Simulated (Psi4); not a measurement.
Property calculation of SnH2F2 (part 1 of 2)

- system: SnH2F2
- method: CASSCF/def2-SVP, RHF, core potentials def2 (Psi4 1.11)

The geometry comes from this level: PBE0-D4/def2-TZVP.

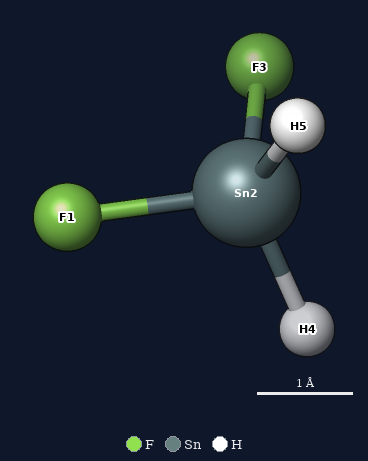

Figure 1. The input geometry (ball-and-stick view, seen at a tilt; atoms are numbered from 1 in the order of the input). Sticks mark near contacts.

The input (calc.in)
```
memory 1600 mb

molecule m {
  F     -0.343500    -0.356300     1.741400
  Sn     0.128900    -0.073200    -0.086200
  F     -1.231200     1.110700    -0.712400
  H     -0.087400    -1.547100    -0.889100
  H      1.583200     0.792100    -0.095000
  symmetry c1
}

set {
  basis               def2-SVP
  puream              true
  scf_type            df
  restricted_docc     [18]
  active              [7]
  mcscf_type          df
  mcscf_maxiter       80
  mcscf_r_convergence 0.0001
  mcscf_e_convergence 1e-06
  nat_orbs            true
}

E, wfn = energy('casscf', return_wfn=True)
oeprop(wfn, 'DIPOLE', 'QUADRUPOLE', 'MULLIKEN_CHARGES', 'LOWDIN_CHARGES', title='CASSCF')
```

Hardware: 1 thread of AMD EPYC (Zen 5), 64 GiB of memory available, shared host.

Launch command:
```bash
psi4 -n 1 calc.in calc.out
```

The program's output
```
Psi4 1.11 release

   => Loading Basis Set <=

    Name: DEF2-SVP
    Role: ORBITAL
    Keyword: BASIS

    !!!  WARNING: ECP capability is in beta. Please check occupations closely.  !!!

         ---------------------------------------------------------
                                   SCF
                              RHF Reference
                        1 Threads,   1525 MiB Core
         ---------------------------------------------------------

  ==> Geometry <==

    Molecular point group: c1
    Full point group: C1

    Geometry (in Angstrom), charge = 0, multiplicity = 1:

       Center              X                  Y                   Z               Mass
    ------------   -----------------  -----------------  -----------------  -----------------
         F           -0.262494999286    -0.386282531600     1.689985160600    18.998403162730
         SN           0.209905000714    -0.103182531600    -0.137614839400   119.902201630000
         F           -1.150194999286     1.080717468400    -0.763814839400    18.998403162730
         H           -0.006394999286    -1.577082531600    -0.940514839400     1.007825032230
         H            1.664205000714     0.762117468400    -0.146414839400     1.007825032230

  Running in c1 symmetry.

  Rotational constants: A =      0.35630  B =      0.18813  C =      0.13175 [cm^-1]
  Rotational constants: A =  10681.54834  B =   5640.00999  C =   3949.61963 [MHz]
  Nuclear repulsion =  144.609737025789201

  Charge       = 0
  Multiplicity = 1
  Electrons    = 42
  Nalpha       = 21
  Nbeta        = 21

  ==> Algorithm <==

  SCF Algorithm Type is DF.
  DIIS enabled.
  MOM disabled.
  Fractional occupation disabled.
  Guess Type is SAD.
  Energy threshold   = 1.00e-08
  Density threshold  = 1.00e-08
  Integral threshold = 1.00e-12

  ==> Primary Basis <==

  Basis Set: DEF2-SVP
    Blend: DEF2-SVP
    Number of shells: 28
    Number of basis functions: 64
    Number of Cartesian functions: 68
    Spherical Harmonics?: true
    Max angular momentum: 2

  Core potential: DEF2-SVP
    Number of shells: 4
    Number of ECP primitives: 18
    Number of ECP core electrons: 28
    Max angular momentum: 3

   => Loading Basis Set <=

    Name: (DEF2-SVP AUX)
    Role: JKFIT
    Keyword: DF_BASIS_SCF

  ==> Integral Setup <==

  DFHelper Memory: AOs need 0.015 GiB; user supplied 1.118 GiB.
  SCF_SUBTYPE=INCORE selected. In-core MEM_DF algorithm will be used.
  Using in-core AOs.

  ==> MemDFJK: Density-Fitted J/K Matrices <==

    J tasked:                   Yes
    K tasked:                   Yes
    wK tasked:                   No
    Memory [MiB]:              1144
    Algorithm:                 Core
    Schwarz Cutoff:           1E-12
    Mask sparsity (%):       0.9277
    Fitting Condition:        1E-10

   => Auxiliary Basis Set <=

  Basis Set: (DEF2-SVP AUX)
    Blend: DEF2-UNIVERSAL-JKFIT
    Number of shells: 108
    Number of basis functions: 408
    Number of Cartesian functions: 535
    Spherical Harmonics?: true
    Max angular momentum: 5

  Minimum eigenvalue in the overlap matrix is 3.6119878684E-02.
  Reciprocal condition number of the overlap matrix is 9.8452618413E-03.
    Using symmetric orthogonalization.

  ==> Pre-Iterations <==

  SCF Guess: Superposition of Atomic Densities via on-the-fly atomic UHF (no occupation information).

   -------------------------
    Irrep   Nso     Nmo
   -------------------------
     A         64      64
   -------------------------
    Total      64      64
   -------------------------

  ==> Iterations <==

                           Total Energy        Delta E     RMS |[F,P]|

   @DF-RHF iter SAD:  -410.76121930209979   -4.10761e+02   0.00000e+00
   @DF-RHF iter   1:  -413.15972391062616   -2.39850e+00   8.13863e-03 ADIIS/DIIS
   @DF-RHF iter   2:  -413.21435688686182   -5.46330e-02   5.77688e-03 ADIIS/DIIS
   @DF-RHF iter   3:  -413.25589354795090   -4.15367e-02   2.58718e-04 ADIIS/DIIS
   @DF-RHF iter   4:  -413.25615011036848   -2.56562e-04   9.43743e-05 DIIS
   @DF-RHF iter   5:  -413.25619205034064   -4.19400e-05   2.28990e-05 DIIS
   @DF-RHF iter   6:  -413.25619519406968   -3.14373e-06   6.12674e-06 DIIS
   @DF-RHF iter   7:  -413.25619535896880   -1.64899e-07   2.35616e-06 DIIS
   @DF-RHF iter   8:  -413.25619537026819   -1.12994e-08   4.38195e-07 DIIS
   @DF-RHF iter   9:  -413.25619537084015   -5.71958e-10   7.37696e-08 DIIS
   @DF-RHF iter  10:  -413.25619537086618   -2.60343e-11   1.45641e-08 DIIS
   @DF-RHF iter  11:  -413.25619537086783   -1.64846e-12   3.63989e-09 DIIS
  Energy and wave function converged.

  ==> Post-Iterations <==

    Orbital Energies [Eh]
    ---------------------

    Doubly Occupied:

       1A    -26.239195     2A    -26.239178     3A     -5.929901
       4A     -4.122099     5A     -4.120970     6A     -4.118221
       7A     -1.518051     8A     -1.509888     9A     -1.388146
      10A     -1.387181    11A     -1.383951    12A     -1.376339
      13A     -1.361749    14A     -0.728635    15A     -0.625111
      16A     -0.621325    17A     -0.621276    18A     -0.603862
      19A     -0.590709    20A     -0.550272    21A     -0.490880

    Virtual:

      22A      0.092931    23A      0.107156    24A      0.118164
      25A      0.203792    26A      0.256784    27A      0.313714
      28A      0.406877    29A      0.407980    30A      0.494845
      31A      0.544060    32A      0.577419    33A      0.585924
      34A      0.740591    35A      0.902779    36A      0.912365
      37A      1.499110    38A      1.502127    39A      1.547703
      40A      1.561487    41A      1.575787    42A      1.639633
      43A      1.674823    44A      1.771641    45A      1.810404
      46A      1.865035    47A      2.016984    48A      2.021661
      49A      2.104228    50A      2.173274    51A      3.472369
      52A      3.491864    53A      3.496001    54A      3.497418
      55A      3.504335    56A      3.530745    57A      3.532037
      58A      3.562156    59A      3.632681    60A      3.633638
      61A     15.371169    62A     15.548751    63A     15.735328
      64A     52.397895

    Final Occupation by Irrep:
              A
    DOCC [    21 ]
    NA   [    21 ]
    NB   [    21 ]

  @DF-RHF Final Energy:  -413.25619537086783

   => Energetics <=

    Nuclear Repulsion Energy =            144.6097370257892010
    One-Electron Energy =                -944.6779874095464038
    Two-Electron Energy =                 386.8120550128894024
    Total Energy =                       -413.2561953708678288

Computation Completed

Properties will be evaluated at   0.000000,   0.000000,   0.000000 [a0]

Properties computed using the SCF density matrix

 Multipole Moments:

 ------------------------------------------------------------------------------------
     Multipole            Electronic (a.u.)      Nuclear  (a.u.)        Total (a.u.)
 ------------------------------------------------------------------------------------

 L = 1.  Multiply by 2.5417464519 to convert [e a0] to [Debye]
 Dipole X            :         13.3645645          -12.1669827            1.1975818
 Dipole Y            :         -6.5695301            5.9808578           -0.5886723
 Dipole Z            :         -8.7617492            7.9766790           -0.7850701
 Magnitude           :                                                    1.5482482

 ------------------------------------------------------------------------------------

	total time  =          1 seconds =       0.02 minutes
  Constructing Basis Sets for MCSCF...

   => Loading Basis Set <=

    Name: (DEF2-SVP AUX)
    Role: JKFIT
    Keyword: DF_BASIS_SCF

         ---------------------------------------------------------
                Multi-Configurational Self-Consistent Field
                            (a 'D E T C I' module)

         ---------------------------------------------------------

   ==> Parameters <==

    EX LEVEL       =        6      H0 BLOCKSIZE  =     1000
    VAL EX LEVEL   =        0      H0 GUESS SIZE =     1000
    H0COUPLINGSIZE =        0      H0 COUPLING   =       NO
    MAXITER        =       12      NUM PRINT     =       20
    NUM ROOTS      =        1      ICORE         =        1
    PRINT LVL      =        1      FCI           =      YES
    R CONV         = 1.00e-07      MIXED         =      YES
    E CONV         = 1.00e-06      MIXED4        =      YES
    R4S            =       NO      REPL OTF      =       NO
    DIAG METHOD    =      SEM      FOLLOW ROOT   =        0
    PRECONDITIONER = DAVIDSON      UPDATE        = DAVIDSON
    S              =   0.0000      Ms0           =      YES
    GUESS VECTOR   =  H0BLOCK      OPENTYPE      =     NONE
    COLLAPSE SIZE  =        1      HD AVG        = EVANGELISTI
    MAX NUM VECS   =       13      REF SYM       =     AUTO
    IOPEN        =       NO

    EX ALLOW       =  1  1  1  1  1  1
    STATE AVERAGE  =  0(1.00)

   ==> CI Orbital and Space information <==

   ------------------------------------
               Space    Total     A
   ------------------------------------
                 Nso       64    64
                 Nmo       64    64
               Ndocc       21    21
               Nsocc        0     0
   ------------------------------------
               MCSCF Spaces
   ------------------------------------
         Frozen DOCC        0     0
     Restricted DOCC       18    18
              Active        7     7
     Restricted UOCC       39    39
         Frozen UOCC        0     0
   ------------------------------------

   ==> Setting up CI strings <==

    There are 35 alpha and 35 beta strings
    The CI space requires 1225 (1.22E+03) determinants and 1 blocks

   ==> Setting up DF-MCSCF integrals <==

  DFHelper Memory: AOs need 0.015 GiB; user supplied 1.192 GiB.
  SCF_SUBTYPE=INCORE selected. In-core MEM_DF algorithm will be used.
  Using in-core AOs.

  ==> MemDFJK: Density-Fitted J/K Matrices <==

    J tasked:                   Yes
    K tasked:                   Yes
    wK tasked:                   No
    Memory [MiB]:              1220
    Algorithm:                 Core
    Schwarz Cutoff:           1E-12
    Mask sparsity (%):       0.9277
    Fitting Condition:        1E-10

   => Auxiliary Basis Set <=
```

Timing: the Psi4 run behind this (5 atoms in its input) needed 29 s (wall time) on one thread of AMD EPYC 9R45 (Zen 5). The machine was shared with other jobs.
